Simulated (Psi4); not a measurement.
**CH2NOSn (SMILES O=C=[N][SnH2]): UTPSSh/def2-SVP (core potential)**

What is the vertical doublet–quartet gap of CH2NOSn at UTPSSh/def2-SVP (core potential)? 

The results are computed with Psi4 1.11.

1 further run of the same task is left out (set aside as unsound or not needed).

## 1. The system as given

CH2NOSn has 6 atoms, charge 0, and is taken as a doublet. SMILES: `O=C=[N][SnH2]`. Geometry: relaxed at PBE0-D4/def2-TZVP.

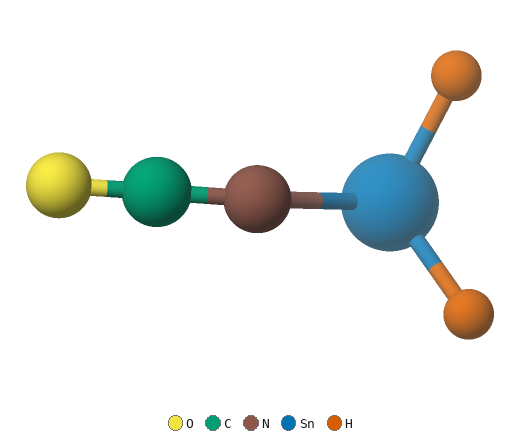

The structure, seen from a chosen angle (oxygen yellow, carbon teal, nitrogen brown, tin blue, hydrogen orange).

## 2. The energy at UTPSSh/def2-SVP (core potential)

Input file ch2nosn.py:

```python
import psi4

psi4.set_memory(1600000000)
psi4.set_num_threads(1)
psi4.set_output_file('output.dat', False)

m = psi4.geometry("""
0 2
O      1.570300    -2.129800     1.227400
C      1.069400    -1.201300     0.724700
N      0.608600    -0.217300     0.215700
Sn    -1.068500     0.526400    -0.649600
H     -0.474600     1.299100    -2.067100
H     -1.663100     1.659000     0.502600
symmetry c1
no_reorient
no_com
""")

options = {'reference': 'uks', 'puream': True, 'e_convergence': 1e-09, 'd_convergence': 1e-08, 'scf_type': 'pk', 'dft_radial_points': 99, 'dft_spherical_points': 590, 'maxiter': 100}
psi4.set_options(options)

e, wfn = psi4.energy('tpssh/def2-SVP', return_wfn=True)
print(f'tpssh/def2-SVP energy: {e:.10f} Eh')
```

On the command line:

```
python ch2nosn.py
```

output.dat:

```text
[...]
    !!!  WARNING: ECP capability is in beta. Please check occupations closely.  !!!
[...]
  Running in c1 symmetry.
[...]
  Nuclear repulsion =  157.383906890994979
[...]
  Multiplicity = 2
[...]
  Nalpha       = 23
  Nbeta        = 22
[...]
    Number of basis functions: 78
[...]
   @UKS iter   1:  -383.07284086802008   -1.26029e+00   1.02648e-02 DIIS/ADIIS
[...]
   @UKS iter  15:  -383.35944111679237   -1.59162e-12   3.38571e-09 DIIS
[...]
   @S^2 Observed:                7.518462615E-01
[...]
    Orbital Energies [Eh]
    ---------------------
    Alpha Occupied:
       1A    -19.094799     2A    -14.269505     3A    -10.241595
       4A     -5.051821     5A     -3.407714     6A     -3.405421
       7A     -3.401946     8A     -1.056731     9A     -1.019192
      10A     -1.012414    11A     -1.011071    12A     -1.008731
      13A     -1.007851    14A     -0.883365    15A     -0.552020
      16A     -0.468962    17A     -0.435294    18A     -0.431997
      19A     -0.409851    20A     -0.346912    21A     -0.300023
      22A     -0.273309    23A     -0.221383
    Alpha Virtual:
      24A     -0.031209    25A      0.010710    26A      0.014970
[...]
  @UKS Final Energy:  -383.35944111679237
   => Energetics <=
    Nuclear Repulsion Energy =            157.3839068909949788
    One-Electron Energy =                -918.7004150648479026
    Two-Electron Energy =                 413.7971942851464746
    DFT Exchange-Correlation Energy =     -35.8401272280858549
    Empirical Dispersion Energy =           0.0000000000000000
    VV10 Nonlocal Energy =                  0.0000000000000000
    Total Energy =                       -383.3594411167923681
[...]
 Multipole Moments:
 ------------------------------------------------------------------------------------
     Multipole            Electronic (a.u.)      Nuclear  (a.u.)        Total (a.u.)
 ------------------------------------------------------------------------------------
 L = 1.  Multiply by 2.5417464519 to convert [e a0] to [Debye]
 Dipole X            :          3.5834543           -4.5461141           -0.9626598
 Dipole Y            :         21.7238249          -21.2186008            0.5052240
 Dipole Z            :         -0.2096313           -0.3371271           -0.5467584
 Magnitude           :                                                    1.2169265
[...]
```

The script printed:

```text
tpssh/def2-SVP energy: -383.3594411168 Eh
```

It took 33 s on 1 thread of Intel Xeon 6975P-C (Granite Rapids), shared host; peak memory 1 GiB.

## 3. The quartet: energy and forces at UTPSSh/def2-SVP (core potential)

Input file ch2nosn.inp:

```
memory 1600 MB

molecule mol {
  0 4
  O      1.570300    -2.129800     1.227400
  C      1.069400    -1.201300     0.724700
  N      0.608600    -0.217300     0.215700
  Sn    -1.068500     0.526400    -0.649600
  H     -0.474600     1.299100    -2.067100
  H     -1.663100     1.659000     0.502600
  units angstrom
  symmetry c1
}

set basis def2-SVP
set reference uks
set puream true
set e_convergence 1e-09
set d_convergence 1e-08
set scf_type pk
set dft_radial_points 99
set dft_spherical_points 590
set maxiter 100

E, wfn = gradient('tpssh', return_wfn=True)
oeprop(wfn, 'QUADRUPOLE', 'WIBERG_LOWDIN_INDICES', 'LOWDIN_CHARGES', title='TPSSH')
print_variables()
```

On the command line:

```
psi4 -i ch2nosn.inp -o ch2nosn.out -n 1
```

ch2nosn.out:

```text
[...]
    !!!  WARNING: ECP capability is in beta. Please check occupations closely.  !!!
[...]
  Running in c1 symmetry.
[...]
  Nuclear repulsion =  157.383906890994950
[...]
  Multiplicity = 4
[...]
  Nalpha       = 24
  Nbeta        = 21
[...]
    Number of basis functions: 78
[...]
   @UKS iter   1:  -382.77787583297311   -9.70713e-01   1.06749e-02 DIIS/ADIIS
[...]
   @UKS iter  21:  -383.14289852290625   -1.30171e-11   9.89466e-09 DIIS
[...]
   @S^2 Observed:                3.760949608E+00
[...]
  @UKS Final Energy:  -383.14289852290625
   => Energetics <=
    Nuclear Repulsion Energy =            157.3839068909949503
    One-Electron Energy =                -917.7384061620191460
    Two-Electron Energy =                 412.9980218759205854
    DFT Exchange-Correlation Energy =     -35.7864211278026119
    Empirical Dispersion Energy =           0.0000000000000000
    VV10 Nonlocal Energy =                  0.0000000000000000
    Total Energy =                       -383.1428985229062505
[...]
  -Total Gradient:
     Atom            X                  Y                   Z
    ------   -----------------  -----------------  -----------------
       1        0.000730769937     0.038571292626    -0.015690998842
       2       -0.044179697552     0.015924117035    -0.016249294437
       3       -0.032655650107    -0.030022892498    -0.004179317143
       4        0.089694302910    -0.012822137303     0.040671823587
       5       -0.009633201530    -0.004763008712     0.001632287483
       6       -0.003964037515    -0.006885086198    -0.006185083007
[...]
 Multipole Moments:
 ------------------------------------------------------------------------------------
     Multipole            Electronic (a.u.)      Nuclear  (a.u.)        Total (a.u.)
 ------------------------------------------------------------------------------------
 L = 1.  Multiply by 2.5417464519 to convert [e a0] to [Debye]
 Dipole X            :        -38.4769198           38.9273594            0.4504397
 Dipole Y            :         28.5758626          -28.7790784           -0.2032157
 Dipole Z            :        -24.3657072           24.6250062            0.2592990
 Magnitude           :                                                    0.5580578
 L = 2.  Multiply by 1.3450342976 to convert [e a0^2] to [Debye ang]
 Quadrupole XX       :       -272.8867810          237.7997013          -35.0870797
 Quadrupole XY       :        211.2327753         -209.6592817            1.5734936
[...]
```

It took 49 s on 1 thread of Intel Xeon 6975P-C (Granite Rapids), shared host; peak memory 1 GiB.

## 4. Outcome

Level: UTPSSh/def2-SVP (core potential).

| quantity | value |
| --- | --- |
| doublet: total energy | -383.35944 Eh |
| doublet: dipole moment | 3.09 D |
| doublet: HOMO energy (highest over α and β) | -6.02 eV |
| doublet: LUMO energy (lowest over α and β) | -4.11 eV |
| doublet: ⟨S²⟩ | 0.752 |
| quartet: total energy | -383.14290 Eh |
| quartet: dipole moment | 1.42 D |
| quartet: HOMO energy (highest over α and β) | -1.91 eV |
| quartet: ⟨S²⟩ | 3.761 |
| quartet: largest force on an atom | 5.107 eV/Å |
| vertical energy of the quartet above the doublet | 5.892 eV |

In words: At this shape the quartet lies 5.89 eV (136 kcal/mol) above the doublet.
